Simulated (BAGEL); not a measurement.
# singlet [SiH3O3]+: levels of theory compared

Wanted: a comparison of 6 runs (HF/STO-3G, HF/3-21G, HF/cc-pVDZ, B3LYP/6-31G*, B3LYP/cc-pVDZ, PBE0/cc-pVDZ) of singlet [SiH3O3]+. 

The results are computed with BAGEL 1.2.2.

1 further run of the same task is left out (set aside as unsound or not needed). Runs told in other sessions of the task aren't counted.

### Step 1. The system as given

[SiH3O3]+ has 7 atoms, charge +1, and is taken as a singlet. SMILES of the parent species: `O[Si](O)O`. Geometry: relaxed at PBE0-D4/def2-TZVP. This is one conformer, not always the lowest. That shape belongs to the parent species and isn't relaxed for this state.

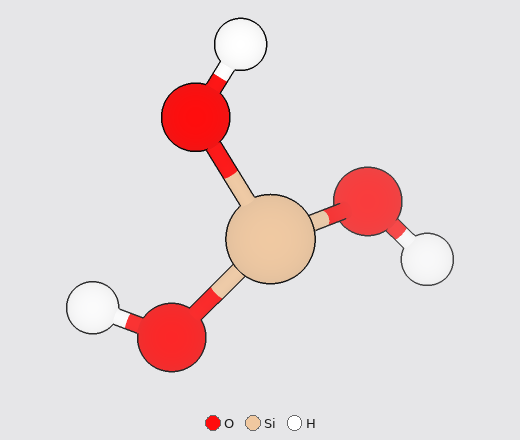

The structure, seen from a chosen angle (oxygen red, silicon light orange, hydrogen white).

### Step 2. The energy at HF/STO-3G (density fitting with qzvpp-jkfit) (run 1)

Input file hf.json:

```json
{ "bagel" : [

{
  "title" : "molecule",
  "basis" : "sto-3g",
  "df_basis" : "qzvpp-jkfit",
  "angstrom" : true,
  "geometry" : [
    { "atom" : "O", "xyz" : [   -1.063800,    1.054700,    0.036100 ] },
    { "atom" : "Si", "xyz" : [   -0.335000,   -0.422100,   -0.018100 ] },
    { "atom" : "O", "xyz" : [    0.492000,   -0.811700,    1.340300 ] },
    { "atom" : "O", "xyz" : [    0.775900,   -0.339900,   -1.225000 ] },
    { "atom" : "H", "xyz" : [   -1.837900,    1.138500,    0.595900 ] },
    { "atom" : "H", "xyz" : [    1.450300,   -0.764600,    1.282500 ] },
    { "atom" : "H", "xyz" : [    0.518500,    0.145200,   -2.011700 ] }
  ]
},
{
  "title" : "hf",
  "charge" : 1
},
{
  "title" : "print",
  "file" : "orbitals.molden",
  "orbitals" : true
}

]}
```

On the command line:

```
$ BAGEL_NUM_THREADS=1 BAGEL hf.json > hf.out
```

The log of the run:

```text
* using 1 threads per process

  ===============================================================
  ===============================================================

  *** Geometry ***

  { "atom" : "O", "xyz" : [     -2.010291,      1.993094,      0.068219 ] },
  { "atom" : "Si", "xyz" : [     -0.633058,     -0.797653,     -0.034204 ] },
  { "atom" : "O", "xyz" : [      0.929745,     -1.533891,      2.532800 ] },
  { "atom" : "O", "xyz" : [      1.466239,     -0.642318,     -2.314915 ] },
  { "atom" : "H", "xyz" : [     -3.473128,      2.151453,      1.126088 ] },
  { "atom" : "H", "xyz" : [      2.740670,     -1.444885,      2.423574 ] },
  { "atom" : "H", "xyz" : [      0.979823,      0.274388,     -3.801562 ] },

  Number of auxiliary basis functions:      413

  Since a DF basis is specified, we compute 2- and 3-index integrals:
    o Being stored without compression. Storage requirement is 0.002 GB

  Number of basis functions:       27
  Number of electrons      :       41

    * METHOD: MOLECULE                             0.12

  *** RHF ***

  === Nuclear Repulsion ===
   178.0796874036

      * DIIS with orbital gradients will be used.

  === RHF iteration (sto-3g) ===
      0       -508.55070623          0.02255262           0.01
      1       -508.66438070          0.00888894           0.01
      2       -508.67934156          0.00108094           0.01
[... 11 lines of this table left out ...]
     14       -508.67986578          0.00000001           0.01
    * SCF iteration converged.

    * Permanent dipole moment:
           (    1.076667,     0.375071,     0.364881) a.u.

    * METHOD: HF                                   0.24

    * METHOD: PRINT                                0.00

  ===============================================================
```

Run time: 0.48 s. Hardware: 1 thread of Arm Neoverse V1, shared host.

### Step 3. The energy at HF/3-21G (density fitting with qzvpp-jkfit) (run 2)

Input file input.json:

```json
{ "bagel": [

{
  "title": "molecule",
  "basis": "3-21g",
  "df_basis": "qzvpp-jkfit",
  "angstrom": true,
  "geometry": [
    { "atom": "O", "xyz": [   -1.063800,    1.054700,    0.036100 ] },
    { "atom": "Si", "xyz": [   -0.335000,   -0.422100,   -0.018100 ] },
    { "atom": "O", "xyz": [    0.492000,   -0.811700,    1.340300 ] },
    { "atom": "O", "xyz": [    0.775900,   -0.339900,   -1.225000 ] },
    { "atom": "H", "xyz": [   -1.837900,    1.138500,    0.595900 ] },
    { "atom": "H", "xyz": [    1.450300,   -0.764600,    1.282500 ] },
    { "atom": "H", "xyz": [    0.518500,    0.145200,   -2.011700 ] }
  ]
},
{ "title": "hf", "charge": 1 },
{ "title": "print", "file": "orbitals.molden", "orbitals": true }

]}
```

On the command line:

```
$ BAGEL_NUM_THREADS=1 BAGEL input.json > input.out
```

The log of the run:

```text
* using 1 threads per process

  ===============================================================
  ===============================================================

  *** Geometry ***

  { "atom" : "O", "xyz" : [     -2.010291,      1.993094,      0.068219 ] },
  { "atom" : "Si", "xyz" : [     -0.633058,     -0.797653,     -0.034204 ] },
  { "atom" : "O", "xyz" : [      0.929745,     -1.533891,      2.532800 ] },
  { "atom" : "O", "xyz" : [      1.466239,     -0.642318,     -2.314915 ] },
  { "atom" : "H", "xyz" : [     -3.473128,      2.151453,      1.126088 ] },
  { "atom" : "H", "xyz" : [      2.740670,     -1.444885,      2.423574 ] },
  { "atom" : "H", "xyz" : [      0.979823,      0.274388,     -3.801562 ] },

  Number of auxiliary basis functions:      413

  Since a DF basis is specified, we compute 2- and 3-index integrals:
    o Being stored without compression. Storage requirement is 0.007 GB

  Number of basis functions:       46
  Number of electrons      :       41

    * METHOD: MOLECULE                             0.12

  *** RHF ***

  === Nuclear Repulsion ===
   178.0796874036

      * DIIS with orbital gradients will be used.

  === RHF iteration (3-21g) ===
      0       -512.04240665          0.03697928           0.02
      1       -512.19935976          0.02332055           0.02
      2       -512.27239779          0.00139637           0.02
[... 12 lines of this table left out ...]
     15       -512.27319991          0.00000000           0.02
    * SCF iteration converged.

    * Permanent dipole moment:
           (    1.374378,     0.496673,     0.476691) a.u.

    * METHOD: HF                                   0.44

    * METHOD: PRINT                                0.01

  ===============================================================
```

It took 0.7 s on 1 thread of Arm Neoverse V1, shared host.

Runs 3 to 5 aren't shown in full; the table further down has their settings and results.

### Step 4. The energy at PBE0/cc-pVDZ (density fitting with qzvpp-jkfit) (run 6)

Input file dft.json:

```json
{ "bagel": [

{
  "title": "molecule",
  "basis": "cc-pvdz.json",
  "df_basis": "qzvpp-jkfit",
  "angstrom": true,
  "geometry": [
    { "atom": "O", "xyz": [      -1.063800,       1.054700,       0.036100 ] },
    { "atom": "Si", "xyz": [      -0.335000,      -0.422100,      -0.018100 ] },
    { "atom": "O", "xyz": [       0.492000,      -0.811700,       1.340300 ] },
    { "atom": "O", "xyz": [       0.775900,      -0.339900,      -1.225000 ] },
    { "atom": "H", "xyz": [      -1.837900,       1.138500,       0.595900 ] },
    { "atom": "H", "xyz": [       1.450300,      -0.764600,       1.282500 ] },
    { "atom": "H", "xyz": [       0.518500,       0.145200,      -2.011700 ] }
  ]
},

{ "title": "ks", "xc_func": "pbe0", "charge": 1 },

{ "title": "print", "file": "orbitals.molden", "orbitals": true }

]}
```

The basis set cc-pVDZ is read from a file made from the Basis Set Exchange's data (not shown).

On the command line:

```
$ BAGEL_NUM_THREADS=1 BAGEL dft.json > dft.out
```

The log of the run:

```text
* using 1 threads per process

  ===============================================================
  ===============================================================

  *** Geometry ***

[... 20 lines left out ...]
    * Removing 12295 points whose weight is below 1.00e-10
[... 2 lines left out ...]
  === Nuclear Repulsion ===
   178.0796874036

       - DIIS with orbital gradients will be used.

  === KS iteration (pbe0 / cc-pvdz.json) ===
      0       -494.81714382          0.13634976           0.25
      1       -497.43762009          0.15867890           0.24
      2       -508.67721021          0.10824106           0.24
[... 15 lines of this table left out ...]
     18       -516.38477698          0.00000001           0.24
    * SCF iteration converged.

    * Permanent dipole moment:
           (    0.915149,     0.253751,     0.323615) a.u.

    * METHOD: KS                                   5.04

    * METHOD: PRINT                                0.02

  ===============================================================
```

Run time: 5.4 s. Hardware: 1 thread of Arm Neoverse V1, shared host; peak memory 0.34 GiB.

### Step 5. All runs side by side

```
run                                                                 level  energy (Eh)  HOMO energy (eV)  LUMO energy (eV)  HOMO–LUMO gap (eV)  wall time
  1                          HF/STO-3G (density fitting with qzvpp-jkfit)  -508.679866            -16.91             -4.19               12.72     0.48 s
  2                           HF/3-21G (density fitting with qzvpp-jkfit)  -512.273200            -19.93             -7.36               12.56      0.7 s
  3                         HF/cc-pVDZ (density fitting with qzvpp-jkfit)  -515.063226            -20.21             -7.25               12.95        1 s
  4  B3LYP/6-31G* (density fitting with qzvpp-jkfit, spherical functions)  -516.724848            -15.34            -10.75                4.58      5.4 s
  5                      B3LYP/cc-pVDZ (density fitting with qzvpp-jkfit)  -516.761943            -15.34            -10.72                4.62      5.7 s
  6                       PBE0/cc-pVDZ (density fitting with qzvpp-jkfit)  -516.384777            -15.69            -10.49                5.19      5.4 s
```

### Step 6. Summary of results

| quantity | value |
| --- | --- |
| run 6: total energy | -516.38478 Eh |
| run 6: HOMO energy | -15.69 eV |
| run 6: LUMO energy | -10.49 eV |
| run 6: HOMO–LUMO gap | 5.19 eV |

In words: The HOMO–LUMO gap runs from 4.58 eV (B3LYP/6-31G*) to 12.95 eV (HF/cc-pVDZ). The two ends differ in method and basis. Totals of different functionals can't be ranked against each other. In run 1 the basis is minimal, so the values are rough. All runs together took 19 s, the longest 5.7 s.
